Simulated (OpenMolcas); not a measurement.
# BSiH3 (SMILES B[SiH]): a chain of runs

We compute a series of 13 runs (UHF/ANO-L-MB, CASSCF(4,4)/ANO-L-VDZP, RASPT2(4,6)/ANO-L-VDZP, SC-NEVPT2(3,4)/ANO-L-VDZP, MC-PDFT[ftBLYP](4,4)/ANO-L-VDZP, CASPT2[IPEA 0](4,4)/ANO-L-VDZP, DMRG(4,4)/ANO-L-VDZP, SC-NEVPT2(4,4)/ANO-L-VDZP) of BH3Si. 

Program for the calculation: OpenMolcas 26.06.

1 further run of the same task is left out (it didn't finish).

**1. The structure to begin with**

BSiH3 has 5 atoms, charge 0, and is taken as a triplet. As SMILES, `B[SiH]`. The shape is that of a GFN2-xTB optimisation.

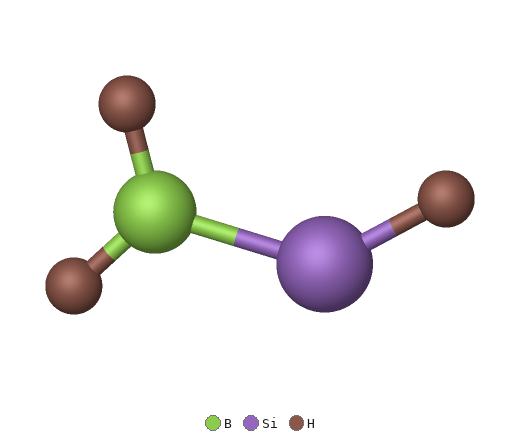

The structure, seen from a chosen angle (boron green, silicon purple, hydrogen brown).

**2. A single-point energy at UHF/ANO-L-MB (run 1)**

step1.input reads:

```
* BH3Si Hartree-Fock
&GATEWAY
Coord
5
bohr
B     -0.39066308    -1.33824735     0.23937161
Si     1.43766584     1.56743333    -0.66223562
H     -2.46361705    -1.17304749     1.03844230
H      0.49811291    -3.36322117     0.01899175
H      0.91848249     4.30706378    -0.63457003
Basis=ANO-L-MB
Group=NoSym
&SEWARD
&SCF
UHF
Spin=3
PrOrbitals=0
```

Launch:

```sh
$ export MOLCAS_MEM=1860
$ pymolcas step1.input > step1.log
```

The log of the run:

```text
--- Start Module: gateway ---
[...]
--- Stop Module: gateway /rc=_RC_ALL_IS_WELL_ ---
--- Start Module: seward ---
[...]
      Basis functions           17
--- Stop Module: seward /rc=_RC_ALL_IS_WELL_ ---
[...]
--- Start Module: scf ---
[...]
       Convergence after  14 Iterations
[...]
::    Total SCF energy                               -315.1093892918
[...]
      Total spin, S                                     1.0013865659
[...]
      Total electronic charge=   22.000000
      Total            charge=   -0.000000
[...]
      Dipole Moment (debye):
      Origin of the operator (angstrom)=    0.4392    0.3639   -0.1948
                   X=  1.0852E+00               Y=  1.4958E+00               Z= -5.1913E-01           Total=  1.9195E+00
      Quadrupole Moment (debye*angstrom):
[...]
--- Stop Module: scf /rc=_RC_ALL_IS_WELL_ ---
[...]
```

Run time: 2.7 s. Hardware: 1 thread of AMD EPYC 7B13 (Zen 3), shared host; peak memory 0.37 GiB.

**3. The vertical excitations at CASSCF(4,4)/ANO-L-VDZP (3 states averaged) (run 2)**

step2.input reads:

```
* BH3Si CASSCF

&GATEWAY
  Coord
  5
  bohr
  B     -0.39066308    -1.33824735     0.23937161
  Si     1.43766584     1.56743333    -0.66223562
  H     -2.46361705    -1.17304749     1.03844230
  H      0.49811291    -3.36322117     0.01899175
  H      0.91848249     4.30706378    -0.63457003
  Basis=ANO-L-MB
  Group=NoSym

&SEWARD

&RASSCF
  FileOrb=$CurrDir/step1.UnaOrb
  Spin=3
  Nactel=4 0 0
  Inactive=9
  Ras2=4
  CIRoot=3 3 1
  OrbListing=Nothing
>>> COPY $Project.RunFile RUNFIL1
>>> COPY $Project.RasOrb INPORB

&GATEWAY
  Coord
  5
  bohr
  B     -0.39066308    -1.33824735     0.23937161
  Si     1.43766584     1.56743333    -0.66223562
  H     -2.46361705    -1.17304749     1.03844230
  H      0.49811291    -3.36322117     0.01899175
  H      0.91848249     4.30706378    -0.63457003
  Basis=ANO-L-VDZP
  Group=NoSym

&SEWARD
>>> COPY $Project.RunFile RUNFIL2

&EXPBAS

&RASSCF
  FileOrb=$Project.ExpOrb
  Spin=3
  Nactel=4 0 0
  Inactive=9
  Ras2=4
  CIRoot=3 3 1
  OrbListing=Nothing
  OrbAppear=Compact
```

Launch:

```sh
$ export MOLCAS_MEM=1860
$ pymolcas step2.input > step2.log
```

The log of the run:

```text
[...]
      Basis functions           17
[...]
      Number of active orbitals                  4
[...]
      Spin quantum number                      1.0
[...]
      Active orbitals                            4
[...]
      Number of CSFs                            15
[...]
      Number of root(s) required                 3
[...]
      Convergence after 52 iterations
[...]
      Natural orbitals and occupation numbers for root  1
      sym 1:   1.992035   1.003532   0.996422   0.008010
      Natural orbitals and occupation numbers for root  2
      sym 1:   1.891780   0.108220   1.062834   0.937166
      Natural orbitals and occupation numbers for root  3
      sym 1:   1.902940   1.076712   0.099504   0.920845
      ************************************************************************************************************************
      *                                                    Final results                                                     *
[...]
::    RASSCF root number  1 Total energy:   -315.10874552
::    RASSCF root number  2 Total energy:   -314.97967797
::    RASSCF root number  3 Total energy:   -314.95721816
[...]
      Basis functions           47
[...]
      Convergence after 16 iterations
[...]
      Natural orbitals and occupation numbers for root  1
      sym 1:   1.986106   1.004429   0.995820   0.013645
      Natural orbitals and occupation numbers for root  2
      sym 1:   1.617654   0.382346   1.297333   0.702667
      Natural orbitals and occupation numbers for root  3
      sym 1:   1.763348   1.183474   0.245337   0.807841
[...]
::    RASSCF root number  1 Total energy:   -315.27575434
::    RASSCF root number  2 Total energy:   -315.14859186
::    RASSCF root number  3 Total energy:   -315.13061087
[...]
      Total electronic charge=   22.000000
      Total            charge=   -0.000000
[...]
```

Wall time 11 s (1 thread of AMD EPYC 7B13 (Zen 3), shared host); peak memory 0.38 GiB.

The roots found:

```tsv
excited state	energy (eV)
1	3.460
2	3.950
```

Runs 3 to 10 aren't shown in full; the table further down has their settings and results.

**4. The vertical excitations at CASPT2[IPEA 0](4,4)/ANO-L-VDZP (ipea shift 0 Eh, pt2 variant MS, real shift 0.3 Eh, 3 states averaged) (run 11)**

step11.inp reads:

```
&GATEWAY
 Coord
 5
 bohr
 B     -0.39066308    -1.33824735     0.23937161
 Si     1.43766584     1.56743333    -0.66223562
 H     -2.46361705    -1.17304749     1.03844230
 H      0.49811291    -3.36322117     0.01899175
 H      0.91848249     4.30706378    -0.63457003
 Basis=ANO-L-VDZP
 Group=NoSym

&SEWARD

&RASSCF
 FileOrb=$CurrDir/step2.RasOrb
 Spin=3
 Nactel=4 0 0
 Inactive=9
 Ras2=4
 CIRoot=3 3 1
 OrbListing=Nothing
 OrbAppear=Compact

&CASPT2
 Multistate=all
 IPEA=0
 Shift=0.3

&RASSI
 NrOfJobIphs=1 all
 IphNames
 JOBMIX
 EJob
```

Launch:

```sh
$ export MOLCAS_MEM=1860
$ pymolcas step11.inp > step11.log
```

The log of the run:

```text
--- Start Module: gateway ---
[...]
--- Stop Module: gateway /rc=_RC_ALL_IS_WELL_ ---
[...]
      Basis functions           47
[...]
      Number of active orbitals                  4
[...]
      Spin quantum number                      1.0
[...]
      Active orbitals                            4
[...]
      Number of CSFs                            15
[...]
      Number of root(s) required                 3
[...]
      Convergence after  4 iterations
[...]
      printout of CI-coefficients larger than  0.05 for root  1
      energy=    -315.275755
      conf/sym  1111     Coeff  Weight
             1  2uu0   0.96884 0.93865
             2  2u0u  -0.13975 0.01953
             3  u2u0  -0.15333 0.02351
             4  u20u   0.11647 0.01356
            12  u02u  -0.06495 0.00422
[...]
      Natural orbitals and occupation numbers for root  1
      sym 1:   1.986106   1.004429   0.995820   0.013644
      Natural orbitals and occupation numbers for root  2
      sym 1:   1.617646   0.382354   1.297341   0.702658
      Natural orbitals and occupation numbers for root  3
      sym 1:   1.763350   1.183474   0.245335   0.807841
      ************************************************************************************************************************
      *                                                    Final results                                                     *
[...]
::    RASSCF root number  1 Total energy:   -315.27575452
::    RASSCF root number  2 Total energy:   -315.14859156
[...]
      Total electronic charge=   22.000000
      Total            charge=   -0.000000
[...]
::    MS-CASPT2 Root  3     Total energy:   -315.29353635
[...]
::    RASSI State    1     Total energy:    -315.43236554259227
::    RASSI State    2     Total energy:    -315.30730502361166
::    RASSI State    3     Total energy:    -315.29353635417488
[...]
```

Wall time 5.7 s (1 thread of AMD EPYC 7B13 (Zen 3), shared host); peak memory 0.38 GiB.

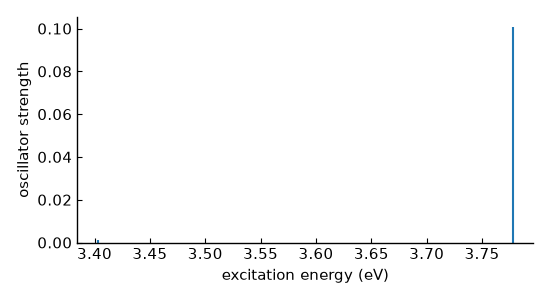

Vertical excitations as sticks.

The roots found:

```tsv
excited state	energy (eV)	strength
1	3.403	0.0010
2	3.778	0.1006
```

Run 12 isn't shown in full; the table further down has it.

**5. Energy and forces at CASPT2[IPEA 0](4,4)/ANO-L-VDZP (RICD fitting, ipea shift 0 Eh, pt2 variant XMS, root 2, 3 states averaged) (run 13)**

step13.inp reads:

```
&GATEWAY
  COORD
  5
  bohr
  B     -0.39066308    -1.33824735     0.23937161
  Si     1.43766584     1.56743333    -0.66223562
  H     -2.46361705    -1.17304749     1.03844230
  H      0.49811291    -3.36322117     0.01899175
  H      0.91848249     4.30706378    -0.63457003
  BASIS=ANO-L-VDZP
  GROUP=NoSym
  RICD

&SEWARD

&RASSCF
  FILEORB=$CurrDir/step2.RasOrb
  SPIN=3
  NACTEL=4 0 0
  INACTIVE=9
  RAS2=4
  CIROOT=3 3 1
  RLXROOT=2
  ORBLISTING=Nothing
  ORBAPPEAR=Compact

&CASPT2
  XMULTISTATE=all
  IPEA=0
  IMAGINARY=0.2
  FROZEN=0
  GRDT
  RLXROOT=2

&ALASKA
```

Launch:

```sh
$ export MOLCAS_MEM=1860
$ pymolcas step13.inp > step13.log
```

The log of the run:

```text
--- Start Module: gateway ---
[...]
      Basis functions           47
[...]
      Number of active orbitals                  4
[...]
      Spin quantum number                      1.0
[...]
      Active orbitals                            4
[...]
      Number of CSFs                            15
[...]
      Number of root(s) required                 3
[...]
      Convergence after  4 iterations
[...]
      printout of CI-coefficients larger than  0.05 for root  1
      energy=    -315.275745
      conf/sym  1111     Coeff  Weight
             1  2uu0   0.96884 0.93864
             2  2u0u  -0.13977 0.01954
             3  u2u0  -0.15334 0.02351
             4  u20u   0.11647 0.01356
            12  u02u  -0.06494 0.00422
[...]
      Natural orbitals and occupation numbers for root  1
      sym 1:   1.986108   1.004429   0.995820   0.013642
      Natural orbitals and occupation numbers for root  2
      sym 1:   1.617654   0.382346   1.297336   0.702664
      Natural orbitals and occupation numbers for root  3
      sym 1:   1.763383   1.183447   0.245302   0.807868
      ************************************************************************************************************************
      *                                                    Final results                                                     *
[...]
::    RASSCF root number  1 Total energy:   -315.27574515
::    RASSCF root number  2 Total energy:   -315.14857615
::    RASSCF root number  3 Total energy:   -315.13059906
[...]
      Reference weight:           0.90885
[...]
::    XMS-CASPT2 Root  1     Total energy:   -315.44361610
::    XMS-CASPT2 Root  2     Total energy:   -315.31790768
::    XMS-CASPT2 Root  3     Total energy:   -315.30397998
[...]
      Total electronic charge=   22.000000
      Total            charge=    0.000000
[...]
--- Start Module: mclr ---
[...]
```

Run time: 7.8 s. Hardware: 1 thread of AMD EPYC 7B13 (Zen 3), shared host; peak memory 0.085 GiB.

The roots found:

```tsv
excited state	energy (eV)
1	3.421
2	3.800
```

**6. Overview of the runs**

```tsv
run	level	task	active rule	partner	energy (Eh)	dipole moment (D) of the reference	wall time
1	UHF/ANO-L-MB	energy	–	base	-315.109389	1.92	2.7 s
2	CASSCF(4,4)/ANO-L-VDZP (3 states averaged)	excited	frontier window	base	-315.275754	0.61	11 s
3	RASPT2(4,6)/ANO-L-VDZP (ipea shift 0.25 Eh, pt2 variant SS, 3 states averaged)	excited	frontier window	base	-315.433903	0.50	15 s
4	SC-NEVPT2(3,4)/ANO-L-VDZP (pt2 variant QD-SC-NEVPT2, 3 states averaged)	excited	frontier window	cation	-315.111208	–	5.7 s
5	MC-PDFT[ftBLYP](4,4)/ANO-L-VDZP (3 states averaged)	excited	frontier window	base	-316.067816	0.61	6 s
6	CASSCF(4,4)/ANO-L-VDZP (3 states averaged, root 2)	optimise	frontier window	base	not converged	–	7 min
7	CASPT2[IPEA 0](4,4)/ANO-L-VDZP (ipea shift 0 Eh, pt2 variant MS, real shift 0.1 Eh, 3 states averaged)	excited	frontier window	base	-315.439835	0.61	5.4 s
8	DMRG(4,4)/ANO-L-VDZP (bond dimension 64)	energy	frontier window	base	-315.286559	0.49	14 s
9	CASSCF(4,4)/ANO-L-VDZP (root 3, 3 states averaged)	gradient	frontier window	base	-315.130611	–	11 s
10	SC-NEVPT2(4,4)/ANO-L-VDZP (pt2 variant QD-SC-NEVPT2, 3 states averaged)	excited	frontier window	base	-315.428349	0.61	5.1 s
11	CASPT2[IPEA 0](4,4)/ANO-L-VDZP (ipea shift 0 Eh, pt2 variant MS, real shift 0.3 Eh, 3 states averaged)	excited	frontier window	base	-315.432366	0.61	5.7 s
12	SC-NEVPT2(4,4)/ANO-L-VDZP (pt2 variant QD-SC-NEVPT2, 3 states averaged)	excited	frontier window	other spin	-315.400478	0.60	5.7 s
13	CASPT2[IPEA 0](4,4)/ANO-L-VDZP (RICD fitting, ipea shift 0 Eh, pt2 variant XMS, root 2, 3 states averaged)	gradient	frontier window	base	-315.317908	–	7.8 s
```

**7. Results**

| quantity | value |
| --- | --- |
| run 13, CASPT2[IPEA 0](4,4)/ANO-L-VDZP: energy of root 2 | -315.31791 Eh |
| run 13, CASPT2[IPEA 0](4,4)/ANO-L-VDZP: largest force on an atom | 3.142 eV/Å |
| run 13, CASPT2[IPEA 0](4,4)/ANO-L-VDZP: lowest excitation energy within this active space | 3.42 eV |
| vertical ionisation energy (to the doublet cation) | 8.630 eV |
| vertical energy of the singlet above the triplet | 0.758 eV |

The vertical ionisation energy comes to 8.63 eV (833 kJ/mol). At this shape the singlet lies 0.76 eV (73.2 kJ/mol) above the triplet. In run 1 the basis is minimal, so the values are rough. All runs together took 8.6 min, the longest 7 min. 1 of the 13 runs did not end normally.
